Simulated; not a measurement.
# Molecular dynamics of C₃H₁₀Si (part 1 of 3)

System: C₃H₁₀Si.
Method: RKS PBE0-D4/STO-3G.

It belongs to a series of runs on one base structure; here: dynamics from the start. Figures and captions count atoms from 1; the log counts them from 0 in places.

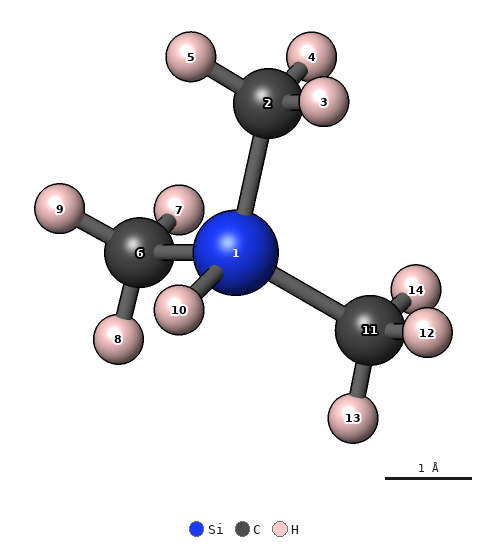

The starting structure (ball-and-stick view, seen at a tilt; atoms are numbered from 1 in the order of the input). Bond lengths as drawn: C–H 1.09 Å, C–Si 1.87 Å and H–Si 1.45 Å.

**Summary**

```tsv
quantity	value
outcome	finished
mean temperature over the second half	198 K
trajectory	166 steps, 83 fs
ensemble	nve
temperature in the input	400.0 K
time step	0.5 fs
potential energy (last step)	−11016.5039 eV
mean-field energy (last step)	−11016.2828 eV
largest force (length of the vector) (last step)	2.673 eV/Å
hardware	1 thread of Arm Neoverse V1, 24 GiB of memory available, shared host
wall time	6.3 min
peak memory	0.094 GiB
```

**Remarks**

So short a trajectory is not equilibrated.

**The input**
```yaml
crystal:
  periodic: [false, false, false]
  atoms:
    - { symbol: Si, position_ang: [-0.017593, -0.007004, 0.05114] }
    - { symbol: C, position_ang: [0.088453, -0.134917, 1.912692] }
    - { symbol: H, position_ang: [-0.906648, -0.199727, 2.362601] }
    - { symbol: H, position_ang: [0.648874, -1.023096, 2.218922] }
    - { symbol: H, position_ang: [0.590069, 0.737493, 2.341793] }
    - { symbol: C, position_ang: [1.697109, 0.125498, -0.680444] }
    - { symbol: H, position_ang: [2.300743, -0.754857, -0.441032] }
    - { symbol: H, position_ang: [1.657057, 0.213274, -1.770188] }
    - { symbol: H, position_ang: [2.22489, 1.003434, -0.296356] }
    - { symbol: H, position_ang: [-0.767212, 1.18015, -0.294721] }
    - { symbol: C, position_ang: [-0.897004, -1.502245, -0.644501] }
    - { symbol: H, position_ang: [-1.909513, -1.590218, -0.23964] }
    - { symbol: H, position_ang: [-0.979614, -1.442009, -1.733713] }
    - { symbol: H, position_ang: [-0.362512, -2.425776, -0.403453] }
basis:
  gaussian: { orbitals: STO-3G }
hamiltonian:
  xc: pbe0
  dispersion: d4
md:
  timestep: 0.5
  n_steps: 166
  ensemble: nve
  temperature: 400.0
  initial_velocities: maxwell_boltzmann
  seed: 648670
```

Launch command:
```bash
dft run input.yaml --threads 1 --pin off --max-ram 2048MiB --backend cpu --events-out ev --progress --plain --runs-dir out
```

**Output**
```
Engine: dft, aarch64-unknown-linux-gnu
Functional definition: PBE0
  parameter a = 0.25
  parameter kappa = 0.804
  parameter beta = 0.06672455060314922
  exchange = (1 - a)*pbe_x(kappa = kappa, mu = beta*pi^2/3) + a*exact_x
  correlation = pbe_c(beta = beta)
480 factors; integrals over basis functions are off by at most 2.0e-5 eV
mean field evaluation 1: about -11016.1529 eV, gradient 1.4e1 eV
mean field evaluation 2: about -11016.4988 eV, gradient 9.3e0 eV
mean field evaluation 4: about -11016.7642 eV, gradient 1.9e-1 eV
mean field evaluation 8: about -11016.6972 eV, gradient 7.9e-4 eV
mean field -11016.69715991 eV, -404.8561532412 hartree, gradient 3.5e-6 eV, S^2 0.000000; 0 other end points of the search recorded, 0 dependent functions left out
the calculation of the forces begins
reference -11016.69718005 eV, -404.8561539813 hartree; 21, 21 occupied and 13, 13 virtual orbitals, 480 factors
md step     0: t =     0.00 fs  T =   400.0 K  F+E_penalty+E_count = -11016.91624447 eV  E_kin = 0.620448 eV  conserved = -11016.29579647 eV  (19 SCF iters)
these checks for a lower state are left out or cut short: starts, cluster_reference, orbital_swaps, neighbouring_geometries, increment
480 factors; integrals over basis functions are off by at most 2.0e-5 eV
mean field evaluation 16: about -11016.6765 eV, gradient 6.9e-5 eV
mean field -11016.67648946 eV, -404.8553936163 hartree, gradient 1.2e-5 eV, S^2 0.000000; 0 other end points of the search recorded, 0 dependent functions left out
the calculation of the forces begins
reference -11016.67650960 eV, -404.8553943563 hartree; 21, 21 occupied and 13, 13 virtual orbitals, 480 factors
md step     1: t =     0.50 fs  T =   387.0 K  F+E_penalty+E_count = -11016.89562772 eV  E_kin = 0.600261 eV  conserved = -11016.29536708 eV  (22 SCF iters, 3 dispersion substeps)
[... from here on the SCF iterations and repeated set-up lines of each step are left out, up to the last step ...]
md step     2: t =     1.00 fs  T =   352.4 K  F+E_penalty+E_count = -11016.84076024 eV  E_kin = 0.546587 eV  conserved = -11016.29417371 eV  (22 SCF iters, 3 dispersion substeps)
md step     3: t =     1.50 fs  T =   307.9 K  F+E_penalty+E_count = -11016.77031557 eV  E_kin = 0.477613 eV  conserved = -11016.29270226 eV  (22 SCF iters, 3 dispersion substeps)
md step     4: t =     2.00 fs  T =   267.9 K  F+E_penalty+E_count = -11016.70717706 eV  E_kin = 0.415581 eV  conserved = -11016.29159629 eV  (22 SCF iters, 3 dispersion substeps)
md step     5: t =     2.50 fs  T =   243.2 K  F+E_penalty+E_count = -11016.66853210 eV  E_kin = 0.377203 eV  conserved = -11016.29132947 eV  (22 SCF iters, 3 dispersion substeps)
md step     6: t =     3.00 fs  T =   236.4 K  F+E_penalty+E_count = -11016.65863472 eV  E_kin = 0.366697 eV  conserved = -11016.29193818 eV  (22 SCF iters, 3 dispersion substeps)
md step     7: t =     3.50 fs  T =   241.9 K  F+E_penalty+E_count = -11016.66818182 eV  E_kin = 0.375148 eV  conserved = -11016.29303403 eV  (22 SCF iters, 3 dispersion substeps)
md step     8: t =     4.00 fs  T =   248.9 K  F+E_penalty+E_count = -11016.68016425 eV  E_kin = 0.386097 eV  conserved = -11016.29406740 eV  (22 SCF iters, 3 dispersion substeps)
md step     9: t =     4.50 fs  T =   247.4 K  F+E_penalty+E_count = -11016.67835986 eV  E_kin = 0.383757 eV  conserved = -11016.29460320 eV  (23 SCF iters, 3 dispersion substeps)
md step    10: t =     5.00 fs  T =   232.0 K  F+E_penalty+E_count = -11016.65425779 eV  E_kin = 0.359809 eV  conserved = -11016.29444891 eV  (23 SCF iters, 3 dispersion substeps)
md step    11: t =     5.50 fs  T =   204.1 K  F+E_penalty+E_count = -11016.61023696 eV  E_kin = 0.316574 eV  conserved = -11016.29366296 eV  (23 SCF iters, 3 dispersion substeps)
md step    12: t =     6.00 fs  T =   171.6 K  F+E_penalty+E_count = -11016.55867392 eV  E_kin = 0.266149 eV  conserved = -11016.29252496 eV  (23 SCF iters, 3 dispersion substeps)
md step    13: t =     6.50 fs  T =   145.7 K  F+E_penalty+E_count = -11016.51744395 eV  E_kin = 0.225962 eV  conserved = -11016.29148210 eV  (23 SCF iters, 3 dispersion substeps)
md step    14: t =     7.00 fs  T =   136.6 K  F+E_penalty+E_count = -11016.50288176 eV  E_kin = 0.211892 eV  conserved = -11016.29099001 eV  (18 SCF iters, 3 dispersion substeps)
md step    15: t =     7.50 fs  T =   149.1 K  F+E_penalty+E_count = -11016.52259450 eV  E_kin = 0.231270 eV  conserved = -11016.29132404 eV  (17 SCF iters, 3 dispersion substeps)
md step    16: t =     8.00 fs  T =   179.8 K  F+E_penalty+E_count = -11016.57131723 eV  E_kin = 0.278919 eV  conserved = -11016.29239849 eV  (23 SCF iters, 3 dispersion substeps)
md step    17: t =     8.50 fs  T =   218.2 K  F+E_penalty+E_count = -11016.63229443 eV  E_kin = 0.338506 eV  conserved = -11016.29378828 eV  (20 SCF iters, 3 dispersion substeps)
md step    18: t =     9.00 fs  T =   250.8 K  F+E_penalty+E_count = -11016.68387084 eV  E_kin = 0.388946 eV  conserved = -11016.29492484 eV  (22 SCF iters, 3 dispersion substeps)
md step    19: t =     9.50 fs  T =   266.2 K  F+E_penalty+E_count = -11016.70832905 eV  E_kin = 0.412986 eV  conserved = -11016.29534345 eV  (22 SCF iters, 3 dispersion substeps)
md step    20: t =    10.00 fs  T =   260.6 K  F+E_penalty+E_count = -11016.69912206 eV  E_kin = 0.404246 eV  conserved = -11016.29487564 eV  (22 SCF iters, 3 dispersion substeps)
md step    21: t =    10.50 fs  T =   238.4 K  F+E_penalty+E_count = -11016.66346804 eV  E_kin = 0.369735 eV  conserved = -11016.29373336 eV  (22 SCF iters, 3 dispersion substeps)
md step    22: t =    11.00 fs  T =   210.5 K  F+E_penalty+E_count = -11016.61900144 eV  E_kin = 0.326554 eV  conserved = -11016.29244740 eV  (22 SCF iters, 3 dispersion substeps)
md step    23: t =    11.50 fs  T =   189.5 K  F+E_penalty+E_count = -11016.58556301 eV  E_kin = 0.293941 eV  conserved = -11016.29162248 eV  (22 SCF iters, 3 dispersion substeps)
md step    24: t =    12.00 fs  T =   183.3 K  F+E_penalty+E_count = -11016.57594118 eV  E_kin = 0.284335 eV  conserved = -11016.29160592 eV  (22 SCF iters, 3 dispersion substeps)
md step    25: t =    12.50 fs  T =   192.3 K  F+E_penalty+E_count = -11016.59052296 eV  E_kin = 0.298222 eV  conserved = -11016.29230082 eV  (22 SCF iters, 3 dispersion substeps)
md step    26: t =    13.00 fs  T =   209.7 K  F+E_penalty+E_count = -11016.61857893 eV  E_kin = 0.325283 eV  conserved = -11016.29329643 eV  (22 SCF iters, 3 dispersion substeps)
md step    27: t =    13.50 fs  T =   225.9 K  F+E_penalty+E_count = -11016.64454889 eV  E_kin = 0.350429 eV  conserved = -11016.29411953 eV  (22 SCF iters, 3 dispersion substeps)
md step    28: t =    14.00 fs  T =   232.7 K  F+E_penalty+E_count = -11016.65536241 eV  E_kin = 0.360904 eV  conserved = -11016.29445808 eV  (23 SCF iters, 3 dispersion substeps)
md step    29: t =    14.50 fs  T =   226.5 K  F+E_penalty+E_count = -11016.64549326 eV  E_kin = 0.351281 eV  conserved = -11016.29421186 eV  (23 SCF iters, 3 dispersion substeps)
md step    30: t =    15.00 fs  T =   209.7 K  F+E_penalty+E_count = -11016.61869102 eV  E_kin = 0.325221 eV  conserved = -11016.29347005 eV  (23 SCF iters, 3 dispersion substeps)
md step    31: t =    15.50 fs  T =   189.6 K  F+E_penalty+E_count = -11016.58658613 eV  E_kin = 0.294102 eV  conserved = -11016.29248396 eV  (23 SCF iters, 3 dispersion substeps)
md step    32: t =    16.00 fs  T =   176.0 K  F+E_penalty+E_count = -11016.56462688 eV  E_kin = 0.273000 eV  conserved = -11016.29162729 eV  (23 SCF iters, 3 dispersion substeps)
md step    33: t =    16.50 fs  T =   177.2 K  F+E_penalty+E_count = -11016.56613618 eV  E_kin = 0.274848 eV  conserved = -11016.29128814 eV  (22 SCF iters, 3 dispersion substeps)
md step    34: t =    17.00 fs  T =   196.4 K  F+E_penalty+E_count = -11016.59629554 eV  E_kin = 0.304605 eV  conserved = -11016.29169015 eV  (22 SCF iters, 3 dispersion substeps)
md step    35: t =    17.50 fs  T =   229.5 K  F+E_penalty+E_count = -11016.64878556 eV  E_kin = 0.356041 eV  conserved = -11016.29274489 eV  (20 SCF iters, 3 dispersion substeps)
md step    36: t =    18.00 fs  T =   266.4 K  F+E_penalty+E_count = -11016.70724878 eV  E_kin = 0.413194 eV  conserved = -11016.29405519 eV  (22 SCF iters, 3 dispersion substeps)
md step    37: t =    18.50 fs  T =   294.2 K  F+E_penalty+E_count = -11016.75148226 eV  E_kin = 0.456401 eV  conserved = -11016.29508163 eV  (22 SCF iters, 3 dispersion substeps)
md step    38: t =    19.00 fs  T =   303.3 K  F+E_penalty+E_count = -11016.76579628 eV  E_kin = 0.470417 eV  conserved = -11016.29537934 eV  (22 SCF iters, 3 dispersion substeps)
md step    39: t =    19.50 fs  T =   290.8 K  F+E_penalty+E_count = -11016.74585194 eV  E_kin = 0.451047 eV  conserved = -11016.29480461 eV  (22 SCF iters, 3 dispersion substeps)
md step    40: t =    20.00 fs  T =   262.5 K  F+E_penalty+E_count = -11016.70077892 eV  E_kin = 0.407167 eV  conserved = -11016.29361242 eV  (22 SCF iters, 3 dispersion substeps)
md step    41: t =    20.50 fs  T =   230.0 K  F+E_penalty+E_count = -11016.64912711 eV  E_kin = 0.356752 eV  conserved = -11016.29237532 eV  (22 SCF iters, 3 dispersion substeps)
md step    42: t =    21.00 fs  T =   205.2 K  F+E_penalty+E_count = -11016.61004492 eV  E_kin = 0.318351 eV  conserved = -11016.29169351 eV  (23 SCF iters, 3 dispersion substeps)
md step    43: t =    21.50 fs  T =   194.9 K  F+E_penalty+E_count = -11016.59413672 eV  E_kin = 0.302293 eV  conserved = -11016.29184328 eV  (23 SCF iters, 3 dispersion substeps)
md step    44: t =    22.00 fs  T =   197.6 K  F+E_penalty+E_count = -11016.59920720 eV  E_kin = 0.306564 eV  conserved = -11016.29264316 eV  (23 SCF iters, 3 dispersion substeps)
md step    45: t =    22.50 fs  T =   205.9 K  F+E_penalty+E_count = -11016.61292182 eV  E_kin = 0.319302 eV  conserved = -11016.29361955 eV  (23 SCF iters, 3 dispersion substeps)
md step    46: t =    23.00 fs  T =   209.9 K  F+E_penalty+E_count = -11016.61990508 eV  E_kin = 0.325579 eV  conserved = -11016.29432572 eV  (22 SCF iters, 3 dispersion substeps)
md step    47: t =    23.50 fs  T =   202.6 K  F+E_penalty+E_count = -11016.60880429 eV  E_kin = 0.314298 eV  conserved = -11016.29450588 eV  (22 SCF iters, 3 dispersion substeps)
md step    48: t =    24.00 fs  T =   182.1 K  F+E_penalty+E_count = -11016.57651795 eV  E_kin = 0.282402 eV  conserved = -11016.29411608 eV  (22 SCF iters, 3 dispersion substeps)
md step    49: t =    24.50 fs  T =   152.0 K  F+E_penalty+E_count = -11016.52904693 eV  E_kin = 0.235764 eV  conserved = -11016.29328262 eV  (23 SCF iters, 3 dispersion substeps)
md step    50: t =    25.00 fs  T =   120.7 K  F+E_penalty+E_count = -11016.47949687 eV  E_kin = 0.187228 eV  conserved = -11016.29226853 eV  (23 SCF iters, 3 dispersion substeps)
md step    51: t =    25.50 fs  T =    98.2 K  F+E_penalty+E_count = -11016.44379377 eV  E_kin = 0.152356 eV  conserved = -11016.29143823 eV  (23 SCF iters, 3 dispersion substeps)
md step    52: t =    26.00 fs  T =    92.7 K  F+E_penalty+E_count = -11016.43488206 eV  E_kin = 0.143730 eV  conserved = -11016.29115158 eV  (18 SCF iters, 3 dispersion substeps)
md step    53: t =    26.50 fs  T =   106.7 K  F+E_penalty+E_count = -11016.45713926 eV  E_kin = 0.165542 eV  conserved = -11016.29159758 eV  (18 SCF iters, 3 dispersion substeps)
md step    54: t =    27.00 fs  T =   136.0 K  F+E_penalty+E_count = -11016.50355261 eV  E_kin = 0.210893 eV  conserved = -11016.29265981 eV  (20 SCF iters, 3 dispersion substeps)
md step    55: t =    27.50 fs  T =   170.0 K  F+E_penalty+E_count = -11016.55762544 eV  E_kin = 0.263699 eV  conserved = -11016.29392622 eV  (23 SCF iters, 3 dispersion substeps)
md step    56: t =    28.00 fs  T =   196.6 K  F+E_penalty+E_count = -11016.59981558 eV  E_kin = 0.304960 eV  conserved = -11016.29485550 eV  (23 SCF iters, 3 dispersion substeps)
md step    57: t =    28.50 fs  T =   206.9 K  F+E_penalty+E_count = -11016.61590688 eV  E_kin = 0.320883 eV  conserved = -11016.29502341 eV  (23 SCF iters, 3 dispersion substeps)
md step    58: t =    29.00 fs  T =   199.3 K  F+E_penalty+E_count = -11016.60349150 eV  E_kin = 0.309150 eV  conserved = -11016.29434193 eV  (23 SCF iters, 3 dispersion substeps)
md step    59: t =    29.50 fs  T =   180.5 K  F+E_penalty+E_count = -11016.57318881 eV  E_kin = 0.280037 eV  conserved = -11016.29315200 eV  (23 SCF iters, 3 dispersion substeps)
md step    60: t =    30.00 fs  T =   162.0 K  F+E_penalty+E_count = -11016.54331743 eV  E_kin = 0.251233 eV  conserved = -11016.29208427 eV  (22 SCF iters, 3 dispersion substeps)
md step    61: t =    30.50 fs  T =   153.8 K  F+E_penalty+E_count = -11016.53027640 eV  E_kin = 0.238580 eV  conserved = -11016.29169641 eV  (22 SCF iters, 3 dispersion substeps)
md step    62: t =    31.00 fs  T =   159.9 K  F+E_penalty+E_count = -11016.54009683 eV  E_kin = 0.247974 eV  conserved = -11016.29212309 eV  (22 SCF iters, 3 dispersion substeps)
md step    63: t =    31.50 fs  T =   176.2 K  F+E_penalty+E_count = -11016.56629953 eV  E_kin = 0.273261 eV  conserved = -11016.29303857 eV  (22 SCF iters, 3 dispersion substeps)
md step    64: t =    32.00 fs  T =   193.9 K  F+E_penalty+E_count = -11016.59466059 eV  E_kin = 0.300722 eV  conserved = -11016.29393870 eV  (22 SCF iters, 3 dispersion substeps)
md step    65: t =    32.50 fs  T =   204.0 K  F+E_penalty+E_count = -11016.61087788 eV  E_kin = 0.316431 eV  conserved = -11016.29444646 eV  (22 SCF iters, 3 dispersion substeps)
md step    66: t =    33.00 fs  T =   201.2 K  F+E_penalty+E_count = -11016.60657587 eV  E_kin = 0.312152 eV  conserved = -11016.29442431 eV  (22 SCF iters, 3 dispersion substeps)
md step    67: t =    33.50 fs  T =   185.5 K  F+E_penalty+E_count = -11016.58172468 eV  E_kin = 0.287798 eV  conserved = -11016.29392655 eV  (23 SCF iters, 3 dispersion substeps)
md step    68: t =    34.00 fs  T =   161.7 K  F+E_penalty+E_count = -11016.54395470 eV  E_kin = 0.250832 eV  conserved = -11016.29312281 eV  (23 SCF iters, 3 dispersion substeps)
md step    69: t =    34.50 fs  T =   137.7 K  F+E_penalty+E_count = -11016.50586400 eV  E_kin = 0.213598 eV  conserved = -11016.29226614 eV  (23 SCF iters, 3 dispersion substeps)
md step    70: t =    35.00 fs  T =   122.1 K  F+E_penalty+E_count = -11016.48098616 eV  E_kin = 0.189350 eV  conserved = -11016.29163593 eV  (23 SCF iters, 3 dispersion substeps)
md step    71: t =    35.50 fs  T =   121.0 K  F+E_penalty+E_count = -11016.47915007 eV  E_kin = 0.187646 eV  conserved = -11016.29150394 eV  (22 SCF iters, 3 dispersion substeps)
```
